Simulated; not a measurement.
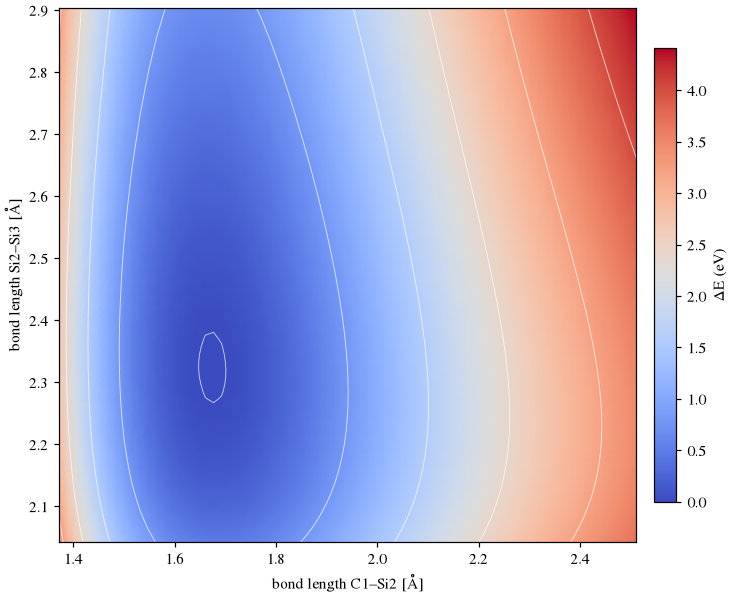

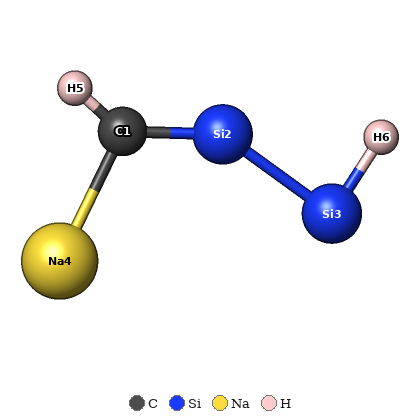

Energy landscape of CH2NaSi2, charge +1. 
- First axis: bond length C1–Si2. Second axis: bond length Si2–Si3.
- Nothing is relaxed (all other coordinates rigid).
- Grid: 15 × 15 points.
- Points are written as (first, second).
- All energies are given in eV relative to the lowest grid point.
- The reference is spin-restricted, which grows unreliable where a bond is stretched far.
- Theory: RKS PBE-D4/def2-TZVP.

Drawn: a smooth colour map with a few white contour lines. Between grid points the surface is interpolated. The second picture is the structure at the lowest point.

Where are the wells?

The lowest grid point is at (1.698 Å, 2.289 Å). It is the only kind of minimum in the scanned range. The highest grid point, (2.511 Å, 2.903 Å), lies 4.41 eV above the lowest.

The values on the grid:

| bond length Si2–Si3 ↓, bond length C1–Si2 → | 1.372 | 1.454 | 1.535 | 1.616 | 1.698 | 1.779 | 1.860 | 1.942 | 2.023 | 2.104 | 2.185 | 2.267 | 2.348 | 2.429 | 2.511 |
| --- | --- | --- | --- | --- | --- | --- | --- | --- | --- | --- | --- | --- | --- | --- | --- |
| 2.903 | 3.29 | 1.83 | 1.04 | 0.70 | 0.67 | 0.85 | 1.16 | 1.55 | 1.97 | 2.41 | 2.85 | 3.28 | 3.68 | 4.06 | 4.41 |
| 2.841 | 3.19 | 1.73 | 0.94 | 0.61 | 0.58 | 0.75 | 1.06 | 1.45 | 1.88 | 2.32 | 2.76 | 3.18 | 3.58 | 3.96 | 4.31 |
| 2.780 | 3.10 | 1.64 | 0.85 | 0.51 | 0.48 | 0.66 | 0.97 | 1.36 | 1.78 | 2.22 | 2.66 | 3.08 | 3.48 | 3.86 | 4.20 |
| 2.718 | 3.02 | 1.55 | 0.76 | 0.42 | 0.39 | 0.57 | 0.87 | 1.26 | 1.69 | 2.13 | 2.56 | 2.98 | 3.38 | 3.75 | 4.10 |
| 2.657 | 2.94 | 1.47 | 0.68 | 0.33 | 0.30 | 0.48 | 0.78 | 1.17 | 1.59 | 2.03 | 2.46 | 2.89 | 3.28 | 3.65 | 3.99 |
| 2.596 | 2.87 | 1.40 | 0.60 | 0.25 | 0.22 | 0.39 | 0.69 | 1.08 | 1.50 | 1.94 | 2.37 | 2.79 | 3.18 | 3.55 | 3.89 |
| 2.534 | 2.80 | 1.33 | 0.53 | 0.18 | 0.14 | 0.31 | 0.61 | 0.99 | 1.41 | 1.85 | 2.28 | 2.70 | 3.08 | 3.45 | 3.79 |
| 2.473 | 2.76 | 1.28 | 0.47 | 0.12 | 0.08 | 0.24 | 0.54 | 0.92 | 1.34 | 1.77 | 2.19 | 2.61 | 3.00 | 3.35 | 3.69 |
| 2.412 | 2.73 | 1.24 | 0.43 | 0.07 | 0.03 | 0.19 | 0.48 | 0.86 | 1.27 | 1.70 | 2.12 | 2.53 | 2.92 | 3.27 | 3.61 |
| 2.350 | 2.73 | 1.23 | 0.42 | 0.05 | 0.00 | 0.16 | 0.44 | 0.82 | 1.22 | 1.65 | 2.07 | 2.47 | 2.85 | 3.21 | 3.53 |
| 2.289 | 2.76 | 1.25 | 0.43 | 0.06 | 0.00 | 0.15 | 0.43 | 0.80 | 1.20 | 1.62 | 2.03 | 2.44 | 2.81 | 3.16 | 3.49 |
| 2.228 | 2.82 | 1.31 | 0.48 | 0.10 | 0.03 | 0.18 | 0.45 | 0.81 | 1.21 | 1.62 | 2.03 | 2.43 | 2.80 | 3.15 | 3.47 |
| 2.166 | 2.94 | 1.42 | 0.58 | 0.19 | 0.12 | 0.25 | 0.52 | 0.87 | 1.26 | 1.67 | 2.07 | 2.46 | 2.83 | 3.17 | 3.49 |
| 2.105 | 3.13 | 1.59 | 0.74 | 0.34 | 0.26 | 0.38 | 0.64 | 0.98 | 1.37 | 1.77 | 2.16 | 2.55 | 2.91 | 3.24 | 3.56 |
| 2.043 | 3.39 | 1.84 | 0.98 | 0.57 | 0.47 | 0.59 | 0.84 | 1.17 | 1.55 | 1.94 | 2.33 | 2.71 | 3.06 | 3.39 | 3.70 |

Each point was launched as `dft run input.yaml --threads 1 --pin off --max-ram 2560MiB --backend cpu --events-out ev --progress --plain --runs-dir out`. Time for the 225 points that were run: 50 min on 1 thread of Arm Neoverse N1, with other jobs on the host.
